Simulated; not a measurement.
Nudged elastic band of C₂H₅AlFNS (part 1 of 2)

C₂H₅AlFNS, computed with RKS PBE0-D4/def2-SVP.

The run did not end well. It belongs to a series of runs on one base structure; here: band between the two ends.

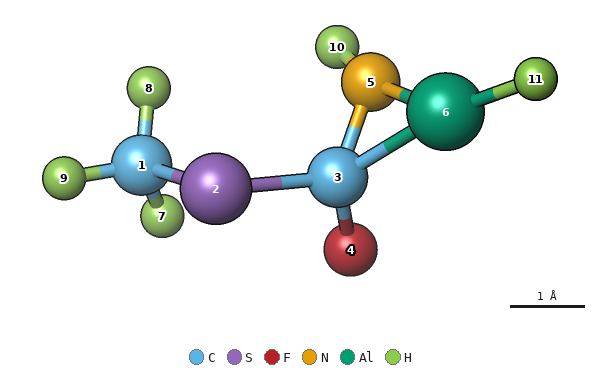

Figure 1. The input geometry (ball-and-stick view, seen at a tilt; atoms are numbered from 1 in the order of the input). Sticks mark near contacts.

**Input**
```yaml
crystal:
  periodic: [false, false, false]
  atoms:
    - { symbol: C, position_ang: [-1.696779, 0.441706, -0.934139] }
    - { symbol: S, position_ang: [-1.116165, 0.547619, 0.778866] }
    - { symbol: C, position_ang: [0.333382, -0.507507, 0.695838] }
    - { symbol: F, position_ang: [-0.063498, -1.794767, 0.371687] }
    - { symbol: "N", position_ang: [1.467201, -0.082767, -0.08483] }
    - { symbol: Al, position_ang: [2.009184, -0.091683, 1.577047] }
    - { symbol: H, position_ang: [-1.84515, -0.610216, -1.214831] }
    - { symbol: H, position_ang: [-0.996507, 0.924232, -1.633215] }
    - { symbol: H, position_ang: [-2.660561, 0.966559, -0.986471] }
    - { symbol: H, position_ang: [1.403982, 0.034777, -1.091647] }
    - { symbol: H, position_ang: [3.230412, 0.114948, 2.542296] }
basis:
  gaussian: { orbitals: def2-SVP }
hamiltonian:
  xc: pbe0
  dispersion: d4
neb:
  order_check: false
  images: 7
  f_tol: 0.05
  max_iterations: 45
  final_atoms:
    - { symbol: C, position_ang: [-1.19713417, 0.619186, -1.46736676] }
    - { symbol: S, position_ang: [-1.13969892, 0.69866303, 0.17963194] }
    - { symbol: C, position_ang: [0.18415937, -0.49798378, 0.77078327] }
    - { symbol: F, position_ang: [-0.3971403, -1.75123667, 0.77269806] }
    - { symbol: "N", position_ang: [1.32706926, -0.3614865, -0.06180813] }
    - { symbol: Al, position_ang: [1.8806694, -0.04470439, 1.57305323] }
    - { symbol: H, position_ang: [-1.4790476, -0.29729587, -1.98649709] }
    - { symbol: H, position_ang: [-1.25136541, 1.58633738, -1.96409382] }
    - { symbol: H, position_ang: [-2.13701214, -0.04622825, 0.79191541] }
    - { symbol: H, position_ang: [1.17680213, -0.30371919, -1.07313182] }
    - { symbol: H, position_ang: [3.09819939, 0.34136924, 2.48541671] }
  initial_path:
    images:
      - { positions_ang: [[-1.696779, 0.441706, -0.934139], [-1.116165, 0.547619, 0.778866], [0.333382, -0.507507, 0.695838], [-0.063498, -1.794767, 0.371687], [1.467201, -0.082767, -0.08483], [2.009184, -0.091683, 1.577047], [-1.84515, -0.610216, -1.214831], [-0.996507, 0.924232, -1.633215], [-2.660561, 0.966559, -0.986471], [1.403982, 0.034777, -1.091647], [3.230412, 0.114948, 2.542296]] }
      - { positions_ang: [[-1.70588171, 0.39156256, -0.96643107], [-1.13314599, 0.58192888, 0.73150996], [0.32468452, -0.46038195, 0.63168375], [0.01202483, -1.76008293, 0.32526803], [1.44126421, 0.01526133, -0.16205019], [1.96119367, -0.00914188, 1.5598676], [-1.86893535, -0.65850051, -1.20155245], [-0.99752119, 0.84787442, -1.68676132], [-2.64064911, 1.04452347, -0.7606018], [1.539042, -0.07823247, -1.02130575], [3.13342512, 0.02809007, 2.57097426]] }
      - { positions_ang: [[-1.71498443, 0.34141912, -0.99872314], [-1.15012698, 0.61623877, 0.68415391], [0.31598705, -0.4132569, 0.56752951], [0.08754766, -1.72539886, 0.27884905], [1.41532742, 0.11328965, -0.23927039], [1.91320335, 0.07339924, 1.5426882], [-1.89272071, -0.70678503, -1.1882739], [-0.99853539, 0.77151685, -1.74030764], [-2.62073721, 1.12248794, -0.53473261], [1.67410201, -0.19124193, -0.95096451], [3.03643824, -0.05876785, 2.59965251]] }
      - { positions_ang: [[-1.72408714, 0.29127568, -1.0310152], [-1.16710797, 0.65054865, 0.63679787], [0.30728957, -0.36613185, 0.50337526], [0.16307049, -1.69071479, 0.23243008], [1.38939062, 0.21131798, -0.31649058], [1.86521302, 0.15594036, 1.52550879], [-1.91650606, -0.75506954, -1.17499534], [-0.99954958, 0.69515927, -1.79385397], [-2.60082532, 1.20045242, -0.30886341], [1.80916201, -0.3042514, -0.88062326], [2.93945136, -0.14562578, 2.62833077]] }
      - { positions_ang: [[-1.73318986, 0.24113223, -1.06330727], [-1.18408896, 0.68485854, 0.58944183], [0.29859209, -0.3190068, 0.43922102], [0.23859332, -1.65603072, 0.1860111], [1.36345383, 0.3093463, -0.39371078], [1.8172227, 0.23848148, 1.50832939], [-1.94029142, -0.80335405, -1.16171679], [-1.00056378, 0.61880169, -1.84740029], [-2.58091342, 1.27841689, -0.08299422], [1.94422202, -0.41726086, -0.81028201], [2.84246448, -0.23248371, 2.65700902]] }
      - { positions_ang: [[-1.59917594, 0.33564568, -1.16432214], [-1.17299145, 0.68830966, 0.48698936], [0.26998391, -0.36375104, 0.52211158], [0.07965991, -1.67983221, 0.33268284], [1.35435769, 0.1416381, -0.31073512], [1.83308437, 0.16768501, 1.52451035], [-1.82498046, -0.67683951, -1.36791187], [-1.06326419, 0.86068561, -1.87657367], [-2.4699381, 0.9472556, 0.13573319], [1.75236705, -0.38887544, -0.87599446], [2.90639821, -0.08902047, 2.61411094]] }
      - { positions_ang: [[-1.46516202, 0.43015912, -1.26533701], [-1.16189394, 0.69176078, 0.38453688], [0.24137573, -0.40849529, 0.60500215], [-0.07927349, -1.7036337, 0.47935458], [1.34526155, -0.0260701, -0.22775945], [1.84894605, 0.09688854, 1.54069131], [-1.70966951, -0.55032496, -1.57410694], [-1.1259646, 1.10256953, -1.90574706], [-2.35896278, 0.61609432, 0.35446059], [1.56051207, -0.36049002, -0.94170691], [2.97033193, 0.05444277, 2.57121286]] }
      - { positions_ang: [[-1.33114809, 0.52467256, -1.36635188], [-1.15079643, 0.69521191, 0.28208441], [0.21276755, -0.45323953, 0.68789271], [-0.2382069, -1.72743518, 0.62602632], [1.33616541, -0.1937783, -0.14478379], [1.86480772, 0.02609207, 1.55687227], [-1.59435855, -0.42381041, -1.78030202], [-1.18866501, 1.34445346, -1.93492044], [-2.24798746, 0.28493303, 0.573188], [1.3686571, -0.33210461, -1.00741936], [3.03426566, 0.19790601, 2.52831479]] }
      - { positions_ang: [[-1.19713417, 0.619186, -1.46736676], [-1.13969892, 0.69866303, 0.17963194], [0.18415937, -0.49798378, 0.77078327], [-0.3971403, -1.75123667, 0.77269806], [1.32706926, -0.3614865, -0.06180813], [1.8806694, -0.04470439, 1.57305323], [-1.4790476, -0.29729587, -1.98649709], [-1.25136541, 1.58633738, -1.96409382], [-2.13701214, -0.04622825, 0.79191541], [1.17680213, -0.30371919, -1.07313182], [3.09819939, 0.34136924, 2.48541671]] }
```

Launched with:
```bash
dft run input.yaml --threads 2 --pin off --max-ram 3072MiB --backend cpu --events-out ev --progress --plain --runs-dir out
```

**The program's output**
```
Engine: dft, aarch64-unknown-linux-gnu
Functional definition: PBE0
  parameter a = 0.25
  parameter kappa = 0.804
  parameter beta = 0.06672455060314922
  exchange = (1 - a)*pbe_x(kappa = kappa, mu = beta*pi^2/3) + a*exact_x
  correlation = pbe_c(beta = beta)
1249 factors; integrals over basis functions are off by at most 4.9e-4 eV
mean field evaluation 1: about -23760.6775 eV, gradient 6.2e1 eV
mean field evaluation 2: about -23728.8153 eV, gradient 1.2e2 eV
mean field evaluation 4: about -23769.2183 eV, gradient 8.9e0 eV
mean field evaluation 8: about -23769.4304 eV, gradient 6.8e-1 eV
mean field evaluation 16: about -23769.4314 eV, gradient 9.9e-5 eV
mean field -23769.43138425 eV, -873.5104918720 hartree, gradient 2.3e-5 eV, S^2 0.000000; 0 other end points of the search recorded, 0 dependent functions left out
the calculation of the forces begins
reference -23769.43141565 eV, -873.5104930260 hartree; 31, 31 occupied and 86, 86 virtual orbitals, 1249 factors
1251 factors; integrals over basis functions are off by at most 6.2e-4 eV
mean field evaluation 32: about -23766.8404 eV, gradient 2.9e-3 eV
mean field -23766.84037990 eV, -873.4152742182 hartree, gradient 4.6e-5 eV, S^2 0.000000; 0 other end points of the search recorded, 0 dependent functions left out
[... from here on the field's lines of each further geometry are left out, up to the last ...]
NEB iter   1: max|band force component| = 1.735e1 eV/Å  barrier→ = 7.0129 eV  barrier← = 4.4309 eV  Δτ_max = 0.2000 Å  (268 SCF iters)
NEB iter   2: max|band force component| = 4.077e0 eV/Å  barrier→ = 4.1809 eV  barrier← = 1.5989 eV  Δτ_max = 0.2000 Å  (231 SCF iters)
NEB iter   3: max|band force component| = 4.849e0 eV/Å  barrier→ = 3.6263 eV  barrier← = 1.0443 eV  Δτ_max = 0.1004 Å  (224 SCF iters)
NEB iter   4: max|band force component| = 2.028e0 eV/Å  barrier→ = 3.4171 eV  barrier← = 0.8351 eV  Δτ_max = 0.1981 Å  (219 SCF iters)
NEB iter   5: max|band force component| = 2.107e0 eV/Å  barrier→ = 3.2534 eV  barrier← = 0.6714 eV  Δτ_max = 0.1985 Å  (220 SCF iters)
NEB iter   6: max|band force component| = 1.694e0 eV/Å  barrier→ = 3.3172 eV  barrier← = 0.7352 eV  Δτ_max = 0.1989 Å  (220 SCF iters)
NEB iter   7: max|band force component| = 1.402e0 eV/Å  barrier→ = 3.5433 eV  barrier← = 0.9613 eV  Δτ_max = 0.1996 Å  (215 SCF iters)
NEB iter   8: max|band force component| = 6.337e-1 eV/Å  barrier→ = 3.7470 eV  barrier← = 1.1650 eV  Δτ_max = 0.1978 Å  (213 SCF iters)
NEB iter   9: max|band force component| = 7.264e-1 eV/Å  barrier→ = 3.7193 eV  barrier← = 1.1373 eV  Δτ_max = 0.1002 Å  (212 SCF iters)
NEB iter  10: max|band force component| = 8.778e-1 eV/Å  barrier→ = 3.7694 eV  barrier← = 1.1874 eV  CI = image 5  Δτ_max = 0.0997 Å  (217 SCF iters)
NEB iter  11: max|band force component| = 7.859e-1 eV/Å  barrier→ = 3.7443 eV  barrier← = 1.1623 eV  CI = image 5  Δτ_max = 0.2000 Å  (215 SCF iters)
NEB iter  12: max|band force component| = 3.621e-1 eV/Å  barrier→ = 3.7553 eV  barrier← = 1.1733 eV  CI = image 5  Δτ_max = 0.1958 Å  (212 SCF iters)
NEB iter  13: max|band force component| = 5.667e-1 eV/Å  barrier→ = 3.7668 eV  barrier← = 1.1848 eV  CI = image 5  Δτ_max = 0.0989 Å  (215 SCF iters)
NEB iter  14: max|band force component| = 2.517e-1 eV/Å  barrier→ = 3.7439 eV  barrier← = 1.1619 eV  CI = image 5  Δτ_max = 0.0455 Å  (216 SCF iters)
NEB iter  15: max|band force component| = 1.160e-1 eV/Å  barrier→ = 3.7392 eV  barrier← = 1.1572 eV  CI = image 5  Δτ_max = 0.0559 Å  (207 SCF iters)
NEB iter  16: max|band force component| = 1.454e-1 eV/Å  barrier→ = 3.7339 eV  barrier← = 1.1519 eV  CI = image 5  Δτ_max = 0.0281 Å  (203 SCF iters)
NEB iter  17: max|band force component| = 1.517e-1 eV/Å  barrier→ = 3.7298 eV  barrier← = 1.1478 eV  CI = image 5  Δτ_max = 0.0278 Å  (198 SCF iters)
NEB iter  18: max|band force component| = 1.279e-1 eV/Å  barrier→ = 3.7252 eV  barrier← = 1.1432 eV  CI = image 5  Δτ_max = 0.0280 Å  (198 SCF iters)
NEB iter  19: max|band force component| = 1.247e-1 eV/Å  barrier→ = 3.7208 eV  barrier← = 1.1388 eV  CI = image 5  Δτ_max = 0.0280 Å  (199 SCF iters)
NEB iter  20: max|band force component| = 1.055e-1 eV/Å  barrier→ = 3.7161 eV  barrier← = 1.1341 eV  CI = image 5  Δτ_max = 0.0550 Å  (193 SCF iters)
NEB iter  21: max|band force component| = 1.218e-1 eV/Å  barrier→ = 3.7082 eV  barrier← = 1.1262 eV  CI = image 5  Δτ_max = 0.0280 Å  (209 SCF iters)
NEB iter  22: max|band force component| = 2.911e-1 eV/Å  barrier→ = 3.7042 eV  barrier← = 1.1222 eV  CI = image 5  Δτ_max = 0.0140 Å  (208 SCF iters)
NEB iter  23: max|band force component| = 1.456e-1 eV/Å  barrier→ = 3.7022 eV  barrier← = 1.1202 eV  CI = image 5  Δτ_max = 0.0279 Å  (191 SCF iters)
NEB iter  24: max|band force component| = 2.195e-1 eV/Å  barrier→ = 3.6978 eV  barrier← = 1.1158 eV  CI = image 5  Δτ_max = 0.0280 Å  (201 SCF iters)
NEB iter  25: max|band force component| = 2.501e-1 eV/Å  barrier→ = 3.6938 eV  barrier← = 1.1118 eV  CI = image 5  Δτ_max = 0.0560 Å  (209 SCF iters)
NEB iter  26: max|band force component| = 3.485e-1 eV/Å  barrier→ = 3.6897 eV  barrier← = 1.1076 eV  CI = image 5  Δτ_max = 0.0559 Å  (212 SCF iters)
NEB iter  27: max|band force component| = 7.372e-1 eV/Å  barrier→ = 3.6833 eV  barrier← = 1.1013 eV  CI = image 5  Δτ_max = 0.0552 Å  (215 SCF iters)
NEB iter  28: max|band force component| = 9.584e-1 eV/Å  barrier→ = 3.6747 eV  barrier← = 1.0927 eV  CI = image 5  Δτ_max = 0.1127 Å  (210 SCF iters)
NEB iter  29: max|band force component| = 1.811e0 eV/Å  barrier→ = 3.6595 eV  barrier← = 1.0774 eV  CI = image 5  Δτ_max = 0.1124 Å  (213 SCF iters)
NEB iter  30: max|band force component| = 2.757e0 eV/Å  barrier→ = 3.6320 eV  barrier← = 1.0500 eV  CI = image 5  Δτ_max = 0.1121 Å  (217 SCF iters)
NEB iter  31: max|band force component| = 1.891e0 eV/Å  barrier→ = 3.5976 eV  barrier← = 1.0156 eV  CI = image 5  Δτ_max = 0.1119 Å  (211 SCF iters)
NEB iter  32: max|band force component| = 2.710e0 eV/Å  barrier→ = 3.5576 eV  barrier← = 0.9756 eV  CI = image 5  Δτ_max = 0.0560 Å  (202 SCF iters)
NEB iter  33: max|band force component| = 1.016e0 eV/Å  barrier→ = 3.5346 eV  barrier← = 0.9526 eV  CI = image 5  Δτ_max = 0.1121 Å  (215 SCF iters)
NEB iter  34: max|band force component| = 7.473e-1 eV/Å  barrier→ = 3.4766 eV  barrier← = 0.8946 eV  CI = image 5  Δτ_max = 0.1124 Å  (216 SCF iters)
NEB iter  35: max|band force component| = 7.754e-1 eV/Å  barrier→ = 3.4026 eV  barrier← = 0.8206 eV  CI = image 5  Δτ_max = 0.2000 Å  (218 SCF iters)
NEB iter  36: max|band force component| = 1.298e0 eV/Å  barrier→ = 3.1865 eV  barrier← = 0.6045 eV  CI = image 5  Δτ_max = 0.2000 Å  (219 SCF iters)
NEB iter  37: max|band force component| = 1.995e0 eV/Å  barrier→ = 2.8800 eV  barrier← = 0.2979 eV  CI = image 5  Δτ_max = 0.0997 Å  (221 SCF iters)
NEB iter  38: max|band force component| = 1.208e0 eV/Å  barrier→ = 2.6926 eV  barrier← = 0.1105 eV  CI = image 5  Δτ_max = 0.1979 Å  (210 SCF iters)
NEB iter  39: max|band force component| = 1.348e0 eV/Å  barrier→ = 2.4141 eV  barrier← = -0.1679 eV  CI = image 5  Δτ_max = 0.1011 Å  (220 SCF iters)
NEB iter  40: max|band force component| = 1.482e0 eV/Å  barrier→ = 2.3332 eV  barrier← = -0.2488 eV  CI = image 5  Δτ_max = 0.1013 Å  (218 SCF iters)
NEB iter  41: max|band force component| = 1.567e0 eV/Å  barrier→ = 2.3002 eV  barrier← = -0.2818 eV  CI = image 5  Δτ_max = 0.2000 Å  (217 SCF iters)
NEB iter  42: max|band force component| = 4.446e0 eV/Å  barrier→ = 2.3335 eV  barrier← = -0.2485 eV  CI = image 7  Δτ_max = 0.1007 Å  (227 SCF iters)
NEB iter  43: max|band force component| = 4.217e0 eV/Å  barrier→ = 2.3613 eV  barrier← = -0.2207 eV  CI = image 7  Δτ_max = 0.2000 Å  (214 SCF iters)
NEB iter  44: max|band force component| = 2.464e0 eV/Å  barrier→ = 2.5460 eV  barrier← = -0.0360 eV  CI = image 5  Δτ_max = 0.2000 Å  (221 SCF iters)
the calculation of the forces begins
reference -23768.84381115 eV, -873.4888989588 hartree; 31, 31 occupied and 86, 86 virtual orbitals, 1251 factors
these checks for a lower state are left out or cut short: starts, cluster_reference, orbital_swaps, neighbouring_geometries, increment
1251 factors; integrals over basis functions are off by at most 7.0e-4 eV
mean field -23767.06166179 eV, -873.4234061779 hartree, gradient 2.3e-5 eV, S^2 0.000000; 0 other end points of the search recorded, 0 dependent functions left out
the calculation of the forces begins
reference -23767.06169235 eV, -873.4234073009 hartree; 31, 31 occupied and 86, 86 virtual orbitals, 1251 factors
NEB iter  45: max|band force component| = 4.035e0 eV/Å  barrier→ = 2.3493 eV  barrier← = -0.2327 eV  CI = image 7  Δτ_max = 0.2000 Å  (217 SCF iters)
```

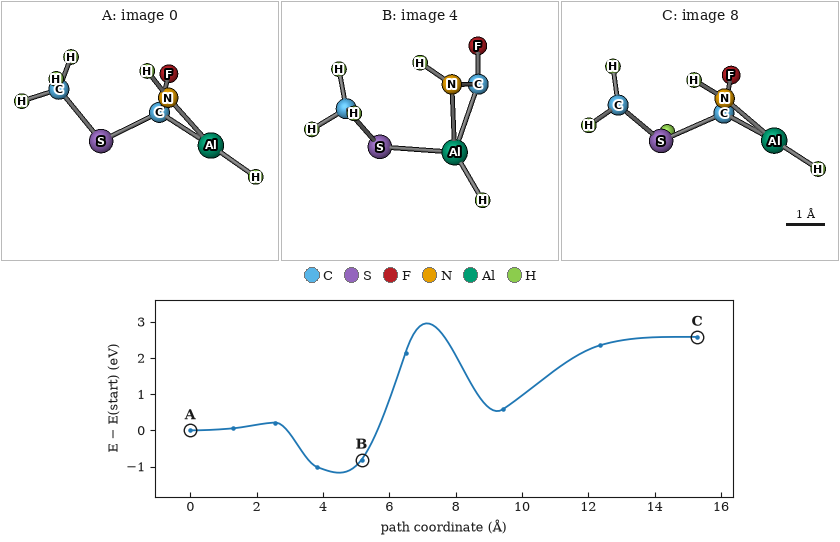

Figure 2. Images of the last band (counted from 0; ball-and-stick, seen on its broad side) above the energy along the path; the line is a cubic interpolation that uses the forces. No image lies above both ends; the end is 2.582 eV above the start. The path is 15.28 Å long. The band had not converged after 45 iterations.

The PBE0-D4/def2-SVP path search behind this (11 atoms in its input) lasted 32 min of wall time on 2 threads of Arm Neoverse N1, with a peak memory of 0.32 GiB. The host was shared, so the time is rough. The program was a development build.
